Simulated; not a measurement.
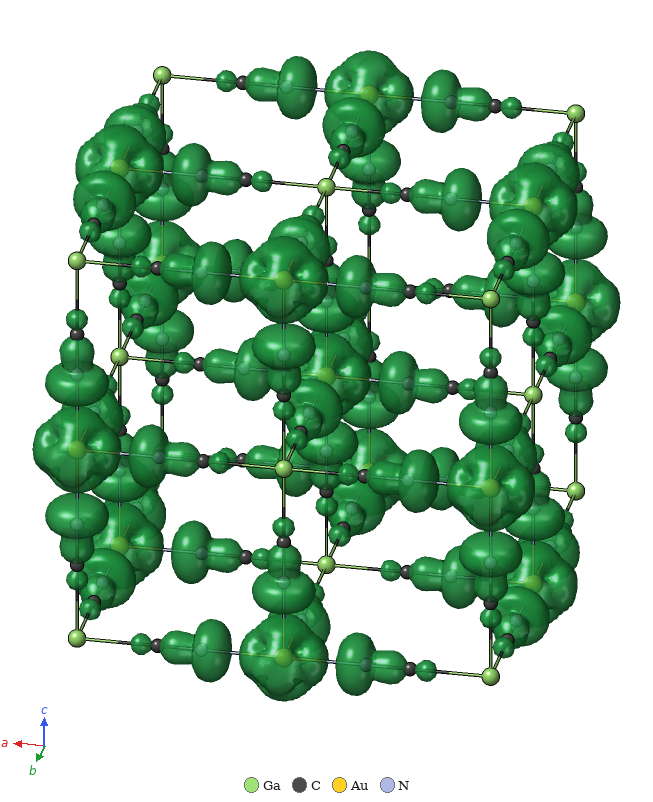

The picture shows: GaAuC₆N₆. Isosurfaces of the magnetisation density (up minus down) at +0.02 (green) and −0.02 e/Å³ (red), seen at an oblique angle. Sticks mark near contacts.

Space group Fm-3m; a structure generated by program, which may or may not match a known phase; spin-polarised.

Theory: DFT PBE, scalar-relativistic, plane waves, PAW.

The density is the valence pseudo-density of a PAW calculation; it isn't the true density close to the nuclei.

Question: Where is the spin, and how is it ordered?

Answer: The largest spin moments sit on Au: +0.9 μB (×4) in one cell of 56 atoms, with smaller moments on other sites: N (up to +0.07 μB): parallel main moments, as the calculation's own cell holds one site of this kind. The cell of the calculation (14 atoms) carries 2.0 μB of net spin moment. Only one sign reaches the isovalue.

The PBE cell relaxation behind this (14 atoms in its input) needed 1.8 min of wall time on one thread of Intel Xeon Platinum 8488C (Sapphire Rapids), with a peak memory of 0.96 GiB. The host was shared, and the program was a development build.
